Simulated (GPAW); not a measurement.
# Conductance along a series: biphenyl-4,4'-dithiol between two Ir chains

Aim: how the conductance and the thermopower change along a series of junctions, biphenyl-4,4'-dithiol between two Ir chains.

Calculated with GPAW 26.7.0; GPAW LCAO, PAW setups; Landauer transmission from Green's functions with principal layers (ASE), zero bias.

## 1. Starting point

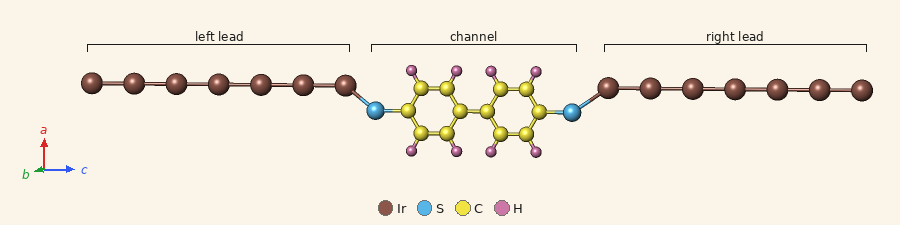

The starting structure, seen from the side, with the c axis across the page (iridium brown, sulfur blue, carbon yellow, hydrogen pink).

The cell holds 36 atoms: 14 Ir, 2 S, 12 C and 8 H. Cell: a = 13.347 Å, b = 9.000 Å, c = 44.189 Å, α = 90.0°, β = 90.0°, γ = 90.0°. Regions: left lead, 7 atoms (7 Ir); channel, 22 atoms (2 S, 12 C and 8 H); right lead, 7 atoms (7 Ir). Vacuum lies along a and b. The structure is stacked along c, and the current runs across the ab planes.

## 2. Member of the series, box 13.3 × 9 Å, twist 0 degrees

The structure changes from member to member while basis and functional stay, so that the trend is less open to errors of the level than any single value.

File run.py:

```python
import json
import numpy as np
from ase import Atoms
from ase.transport.calculators import TransportCalculator
from gpaw import GPAW, FermiDirac
from gpaw.lcao.tools import get_lcao_hamiltonian
from scipy.linalg import eigh

# The junction with lead layers at both ends, along the third cell vector
device = Atoms(
    ['Ir', 'Ir', 'Ir', 'Ir', 'Ir', 'Ir', 'Ir', 'S', 'C', 'H', 'H', 'C', 'C', 'C', 'C', 'H', 'H', 'C', 'C', 'H', 'H', 'C', 'C', 'C', 'C', 'H', 'H', 'C', 'S', 'Ir', 'Ir', 'Ir', 'Ir', 'Ir', 'Ir', 'Ir'],
    positions=[
        [6.67334, 4.50000, 1.15000],
        [6.67334, 4.50000, 3.45000],
        [6.67334, 4.50000, 5.75000],
        [6.67334, 4.50000, 8.05000],
        [6.67334, 4.50000, 10.35000],
        [6.67334, 4.50000, 12.65000],
        [6.67334, 4.50000, 14.95000],
        [5.39712, 5.44115, 16.75153],
        [5.41061, 5.42861, 18.52971],
        [3.25666, 5.43416, 18.70301],
        [7.56647, 5.44624, 18.71066],
        [4.20606, 5.43287, 19.23356],
        [6.61450, 5.43286, 19.23530],
        [4.20565, 5.43110, 20.63297],
        [6.61157, 5.43016, 20.63498],
        [3.25113, 5.42058, 21.15597],
        [7.56438, 5.44470, 21.16111],
        [5.40787, 5.42856, 21.35822],
        [5.40692, 5.42773, 22.83010],
        [3.25000, 5.44530, 23.02898],
        [7.56324, 5.41928, 23.03064],
        [4.20358, 5.42946, 23.55346],
        [6.60947, 5.42761, 23.55524],
        [4.20185, 5.42926, 24.95289],
        [6.61026, 5.42588, 24.95492],
        [7.56158, 5.43070, 25.48086],
        [3.25171, 5.43746, 25.48204],
        [5.40530, 5.42142, 25.65865],
        [5.38870, 5.42930, 27.43687],
        [6.67334, 4.50000, 29.23856],
        [6.67334, 4.50000, 31.53856],
        [6.67334, 4.50000, 33.83856],
        [6.67334, 4.50000, 36.13856],
        [6.67334, 4.50000, 38.43856],
        [6.67334, 4.50000, 40.73856],
        [6.67334, 4.50000, 43.03856]],
    cell=[[13.34667, 0.0, 0.0], [0.0, 9.0, 0.0], [0.0, 0.0, 44.18856]],
    pbc=True)

# One principal layer of the lead: the first 5 atoms of the device
lead = Atoms(
    ['Ir', 'Ir', 'Ir', 'Ir', 'Ir'],
    positions=[
        [6.67334, 4.50000, 1.15000],
        [6.67334, 4.50000, 3.45000],
        [6.67334, 4.50000, 5.75000],
        [6.67334, 4.50000, 8.05000],
        [6.67334, 4.50000, 10.35000]],
    cell=[[13.34667, 0.0, 0.0], [0.0, 9.0, 0.0], [0.0, 0.0, 11.5]],
    pbc=True)

settings = dict(mode='lcao', basis='dzp', xc='PBE', h=0.2,
                occupations=FermiDirac(0.1), maxiter=250,
                mixer=dict(beta=0.1, nmaxold=8, weight=100.0),
                convergence=dict(density=0.0001))
energies = np.arange(-2, 2 + 1e-9, 0.05)
eta = 0.0001
n1, n2 = 1, 1
# k and -k transmit alike, so half of the mesh across the current serves
mesh = [(i, j) for i in range(n1) for j in range(n2) if (i, j) <= (-i % n1, -j % n2)]
weights = np.array([1 if (i, j) == (-i % n1, -j % n2) else 2 for i, j in mesh]) / (n1 * n2)

# [... helper functions left out ...]
fermi_lead = ground_state(lead, (1, 1, 10), 'lead.txt')
fermi_device = ground_state(device, (1, 1, 2), 'device.txt')
# [... loop over the mesh left out, but for ...]
        # Shift the lead onto the potential of the device's first layer
        shift = ((H[:, 0, 0] - H0[:, 0, 0]) / S0[0, 0]).real.mean()
# [...]
kT = 8.617333e-5 * 77
bias = [0.1, 0.2, 0.5, 1.0, 1.5, 2.0]
# [... integrals and printing left out ...]
```

Started as:

```console
$ OMP_NUM_THREADS=1 OPENBLAS_NUM_THREADS=1 python run.py
```

Output:

```text
basis functions: device 600, principal layer 135
Fermi level: lead -4.3740 eV, device -4.1299 eV; lead shifted by -0.0070 eV
largest coupling past the next layer 1.48e-06 eV, largest misfit of the first layer 0.225 eV
  E-E_F (eV)   T (one spin)  [channel counts left out]
    -2.000    3.7858e-01
    -1.950    3.9387e-01
    -1.900    4.2219e-01
    -1.850    4.7107e-01
    -1.800    5.3924e-01
    -1.750    6.2991e-01
    -1.700    7.3884e-01
    -1.650    8.5195e-01
    -1.600    9.4503e-01
    -1.550    9.9426e-01
    -1.500    9.9260e-01
    -1.450    9.5404e-01
    -1.400    9.0242e-01
    -1.350    8.6310e-01
    -1.300    9.7903e-01
    -1.250    9.9546e-01
[...]
1.650    1.4588e-02
     1.700    1.4811e-02
     1.750    1.4925e-02
     1.800    1.4777e-02
     1.850    1.4040e-02
     1.900    1.1818e-02
     1.950    6.7949e-03
     2.000    7.2786e-03
conductance at 77 K: 0.72204 G0 a cell; thermopower -5.43 uV/K
current from the zero-bias T(E) at 0.1 V: 5.6169 uA
current from the zero-bias T(E) at 0.2 V: 11.138 uA
current from the zero-bias T(E) at 0.5 V: 20.251 uA
current from the zero-bias T(E) at 1.0 V: 28.865 uA
current from the zero-bias T(E) at 1.5 V: 39.584 uA
current from the zero-bias T(E) at 2.0 V: 55.929 uA
```

The job ended after 6.7 min (1 thread of Arm Neoverse V1, shared host; peak memory 2.1 GiB).

This step gave:

* conductance: 0.7220 G₀
* largest coupling past the next principal layer: 1.48e-6 eV
* largest misfit of the first principal layer: 0.2252 eV
* shift that aligns the lead: -0.007016 eV
* basis functions of the junction: 600
* basis functions of a principal layer: 135
* transmission at the Fermi level (one spin): 0.7210

One spin. Table of transmission, zone mean by energy, zero at the Fermi level:

```tsv
energy (eV)	transmission, zone mean
-2.000	0.379
-1.800	0.539
-1.600	0.945
-1.550	0.994
-1.400	0.902
-1.200	0.996
-1.000	0.967
-0.800	0.735
-0.600	0.480
-0.400	0.385
-0.200	0.353
0.000	0.721
0.100	0.860
0.200	0.235
0.400	0.0617
0.600	0.0297
0.800	0.0188
1.000	0.0150
1.200	0.0137
1.400	0.0136
1.600	0.0143
1.800	0.0148
2.000	0.00728
```

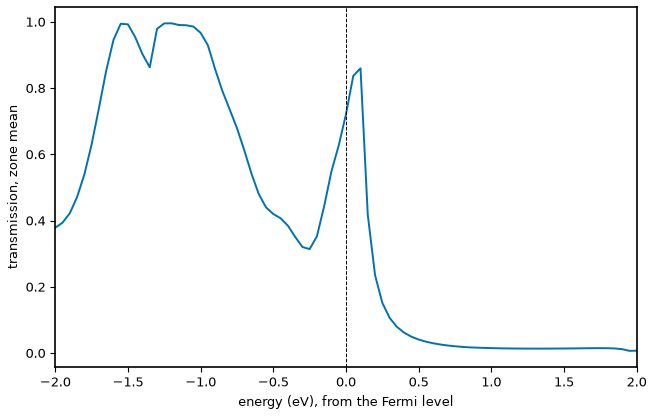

Transmission, zone mean against energy.

Not self-consistent under bias; the bias window is split evenly. Table of current through one cell, from the zero-bias transmission by bias:

```tsv
bias (V)	current through one cell, from the zero-bias transmission (μA)
0.100	5.62
0.200	11.1
0.500	20.3
1.000	28.9
1.500	39.6
2.000	55.9
```

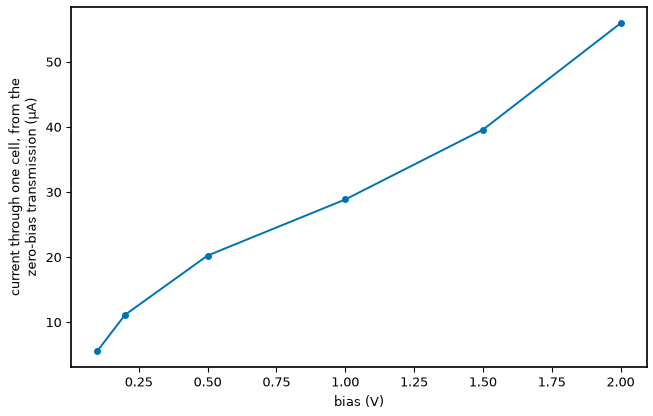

Current through one cell, from the zero-bias transmission, plotted against bias.

Transmission of the three most open eigenchannels against energy, zero at the Fermi level:

```tsv
energy (eV)	channel 1	channel 2	channel 3
-2.000	0.377	0.00171	5.9e-6
-1.500	0.991	0.00112	1.9e-5
-1.000	0.967	3.2e-4	8.6e-5
-0.500	0.420	2.7e-4	1.1e-4
0.000	0.721	1.9e-4	6.1e-5
0.500	0.0408	9.4e-5	7.3e-6
1.000	0.0150	6.0e-5	4.4e-7
1.500	0.0138	5.7e-5	6.6e-7
2.000	0.00728	0	0
```

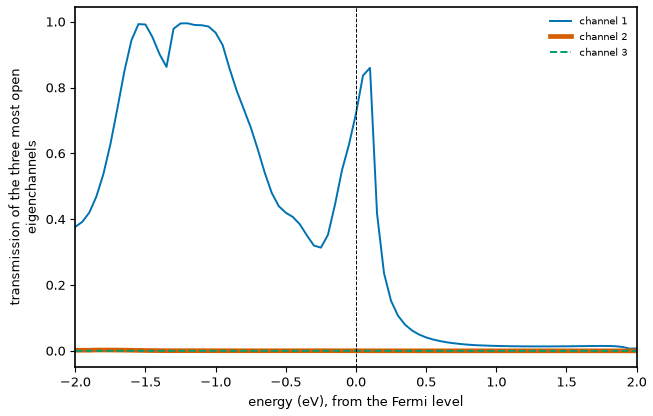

Transmission of the three most open eigenchannels, plotted against energy.

Couplings past the next layer reach 1.5e-6 eV, small enough to drop; the matrix elements of the cell's first layer differ from the bulk lead's by up to 0.23 eV. That layer keeps its own values in the calculation, and only beyond it is the lead taken as perfect. The Fermi levels of lead and junction count from different zeros of potential, one for each periodic cell; with both set to zero, the small remaining shift is what aligns them. Without spin-orbit coupling, which is large for these atoms, channel counts and T are those of the scalar-relativistic bands. By hand: G = 0.7220 × 77.48 μS = 55.9 μS, a resistance of 17.9 kΩ; at 0.1 V a linear junction would pass 5.59 μA, and the integral over the bias window gives 5.62 μA.

## 3. Junction, box 13.4 × 9.1 Å: twist = 15

The cell differs from the one that the last finished run ended in (a 13.347 → 13.399 Å, b 9.000 → 9.079 Å).

File run.py:

```python
import json
import numpy as np
from ase import Atoms
from ase.transport.calculators import TransportCalculator
from gpaw import GPAW, FermiDirac
from gpaw.lcao.tools import get_lcao_hamiltonian
from scipy.linalg import eigh

# The junction with lead layers at both ends, along the third cell vector
device = Atoms(
    ['Ir', 'Ir', 'Ir', 'Ir', 'Ir', 'Ir', 'Ir', 'S', 'C', 'H', 'H', 'C', 'C', 'C', 'C', 'H', 'H', 'C', 'C', 'H', 'H', 'C', 'C', 'C', 'C', 'H', 'H', 'C', 'S', 'Ir', 'Ir', 'Ir', 'Ir', 'Ir', 'Ir', 'Ir'],
    positions=[
        [6.69938, 4.53963, 1.15000],
        [6.69938, 4.53963, 3.45000],
        [6.69938, 4.53963, 5.75000],
        [6.69938, 4.53963, 8.05000],
        [6.69938, 4.53963, 10.35000],
        [6.69938, 4.53963, 12.65000],
        [6.69938, 4.53963, 14.95000],
        [5.52773, 5.59867, 16.75713],
        [5.50947, 5.54337, 18.53445],
        [3.37238, 5.82927, 18.67837],
        [7.64551, 5.27201, 18.74524],
        [4.30426, 5.69037, 19.22165],
        [6.69136, 5.37233, 19.25631],
        [4.28002, 5.65634, 20.62044],
        [6.66449, 5.33769, 20.65531],
        [3.32374, 5.75986, 21.12991],
        [7.60192, 5.21414, 21.19462],
        [5.45903, 5.47833, 21.36176],
        [5.43316, 5.44363, 22.83300],
        [3.28902, 5.17836, 22.98939],
        [7.56874, 5.70869, 23.07606],
        [4.22758, 5.27358, 23.53224],
        [6.61311, 5.58193, 23.58170],
        [4.20208, 5.24107, 24.93106],
        [6.59031, 5.54822, 24.98078],
        [3.25000, 5.11454, 25.44132],
        [7.52393, 5.66360, 25.52547],
        [5.38425, 5.37228, 25.66024],
        [5.33653, 5.33716, 27.43756],
        [6.69938, 4.53963, 29.24493],
        [6.69938, 4.53963, 31.54493],
        [6.69938, 4.53963, 33.84493],
        [6.69938, 4.53963, 36.14493],
        [6.69938, 4.53963, 38.44493],
        [6.69938, 4.53963, 40.74493],
        [6.69938, 4.53963, 43.04493]],
    cell=[[13.39876, 0.0, 0.0], [0.0, 9.07927, 0.0], [0.0, 0.0, 44.19493]],
    pbc=True)

# One principal layer of the lead: the first 5 atoms of the device
lead = Atoms(
    ['Ir', 'Ir', 'Ir', 'Ir', 'Ir'],
    positions=[
        [6.69938, 4.53963, 1.15000],
        [6.69938, 4.53963, 3.45000],
        [6.69938, 4.53963, 5.75000],
        [6.69938, 4.53963, 8.05000],
        [6.69938, 4.53963, 10.35000]],
    cell=[[13.39876, 0.0, 0.0], [0.0, 9.07927, 0.0], [0.0, 0.0, 11.5]],
    pbc=True)

settings = dict(mode='lcao', basis='dzp', xc='PBE', h=0.2,
                occupations=FermiDirac(0.1), maxiter=250,
                mixer=dict(beta=0.1, nmaxold=8, weight=100.0),
                convergence=dict(density=0.0001))
energies = np.arange(-2, 2 + 1e-9, 0.05)
eta = 0.0001
n1, n2 = 1, 1
# k and -k transmit alike, so half of the mesh across the current serves
mesh = [(i, j) for i in range(n1) for j in range(n2) if (i, j) <= (-i % n1, -j % n2)]
weights = np.array([1 if (i, j) == (-i % n1, -j % n2) else 2 for i, j in mesh]) / (n1 * n2)

# [... helper functions left out ...]
fermi_lead = ground_state(lead, (1, 1, 10), 'lead.txt')
fermi_device = ground_state(device, (1, 1, 2), 'device.txt')
# [... loop over the mesh left out, but for ...]
        # Shift the lead onto the potential of the device's first layer
        shift = ((H[:, 0, 0] - H0[:, 0, 0]) / S0[0, 0]).real.mean()
# [...]
kT = 8.617333e-5 * 77
bias = [0.1, 0.2, 0.5, 1.0, 1.5, 2.0]
# [... integrals and printing left out ...]
```

Output:

```text
basis functions: device 600, principal layer 135
Fermi level: lead -4.3866 eV, device -4.1455 eV; lead shifted by -0.0076 eV
largest coupling past the next layer 1.48e-06 eV, largest misfit of the first layer 0.226 eV
  E-E_F (eV)   T (one spin)  [channel counts left out]
    -2.000    3.5564e-01
    -1.950    3.7098e-01
    -1.900    4.0029e-01
    -1.850    4.3969e-01
    -1.800    5.0247e-01
    -1.750    5.8730e-01
    -1.700    6.9256e-01
    -1.650    8.0804e-01
    -1.600    9.1263e-01
    -1.550    9.8081e-01
    -1.500    9.9861e-01
    -1.450    9.7362e-01
    -1.400    9.2795e-01
    -1.350    8.8780e-01
    -1.300    9.8516e-01
    -1.250    9.9474e-01
[...]
1.650    1.3127e-02
     1.700    1.3284e-02
     1.750    1.3336e-02
     1.800    1.3143e-02
     1.850    1.2411e-02
     1.900    1.0329e-02
     1.950    5.8535e-03
     2.000    6.2318e-03
conductance at 77 K: 0.69334 G0 a cell; thermopower -5.554 uV/K
current from the zero-bias T(E) at 0.1 V: 5.3902 uA
current from the zero-bias T(E) at 0.2 V: 10.674 uA
current from the zero-bias T(E) at 0.5 V: 19.284 uA
current from the zero-bias T(E) at 1.0 V: 27.444 uA
current from the zero-bias T(E) at 1.5 V: 37.689 uA
current from the zero-bias T(E) at 2.0 V: 53.545 uA
```

Elapsed: 6.4 min, on 1 thread; peak memory 2.1 GiB.

Numbers from this step:

| Property | Result |
| --- | --- |
| conductance | 0.6933 G₀ |
| largest misfit of the first principal layer | 0.2263 eV |
| shift that aligns the lead | -0.007639 eV |
| transmission at the Fermi level (one spin) | 0.6926 |

One spin. Table of transmission, zone mean by energy, zero at the Fermi level:

```tsv
energy (eV)	transmission, zone mean
-2.0000	0.356
-1.7500	0.587
-1.5000	0.999
-1.2500	0.995
-1.0000	0.952
-0.7500	0.654
-0.5000	0.400
-0.2500	0.297
0.0000	0.693
0.1000	0.825
0.2500	0.142
0.5000	0.0384
0.7500	0.0193
1.0000	0.0139
1.2500	0.0124
1.5000	0.0126
1.7500	0.0133
2.0000	0.00623
```

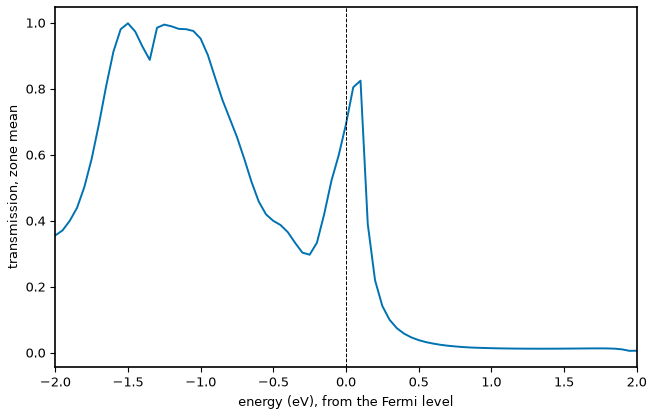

Transmission, zone mean against energy.

Not self-consistent under bias; the bias window is split evenly. Current through one cell, from the zero-bias transmission against bias:

```tsv
bias (V)	current through one cell, from the zero-bias transmission (μA)
0.100	5.39
0.200	10.7
0.500	19.3
1.000	27.4
1.500	37.7
2.000	53.5
```

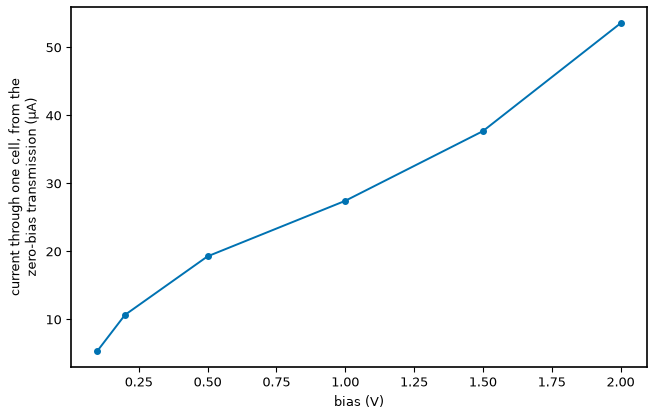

Current through one cell, from the zero-bias transmission, plotted against bias.

Table of transmission of the three most open eigenchannels by energy, zero at the Fermi level:

```tsv
energy (eV)	channel 1	channel 2	channel 3
-2.0000	0.354	0.00146	1.0e-5
-1.7500	0.585	0.00199	1.0e-5
-1.5000	0.998	9.6e-4	1.3e-5
-1.2500	0.994	3.9e-4	4.1e-5
-1.0000	0.952	2.7e-4	6.5e-5
-0.7500	0.654	2.0e-4	9.9e-5
-0.5000	0.400	2.1e-4	9.8e-5
-0.2500	0.297	2.6e-4	8.0e-5
0.0000	0.692	1.5e-4	5.3e-5
0.2500	0.142	8.8e-5	1.4e-5
0.5000	0.0383	7.6e-5	6.3e-6
0.7500	0.0192	6.6e-5	2.3e-6
1.0000	0.0139	4.9e-5	3.5e-7
1.2500	0.0124	4.7e-5	4.4e-7
1.5000	0.0125	4.6e-5	5.1e-7
1.7500	0.0133	4.0e-5	4.9e-7
2.0000	0.00623	0	0
```

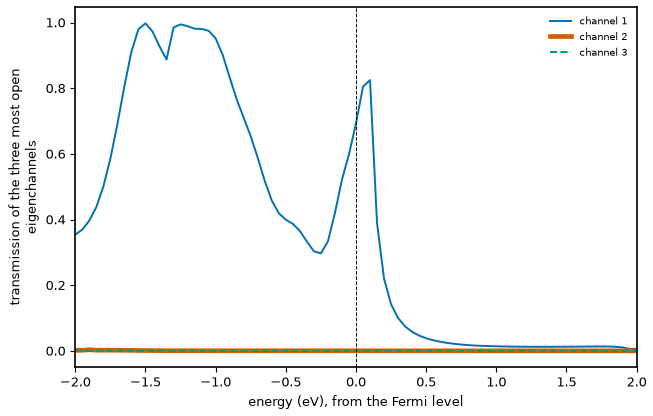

Transmission of the three most open eigenchannels against energy.

The conductance, 0.693 G₀, lies 4.0 % below that of the member before.

(Continued in part 2 of 3.)

[Logs are printed without paths, hosts, clocks, repeated set-up lines and the standing remarks that a program may print on its own settings, such as how far it seeks lower states.]

[Hosts, paths, dates, database ids (printed as entryN), source tags and the programs' standing remarks are cut or masked in the printed files.]
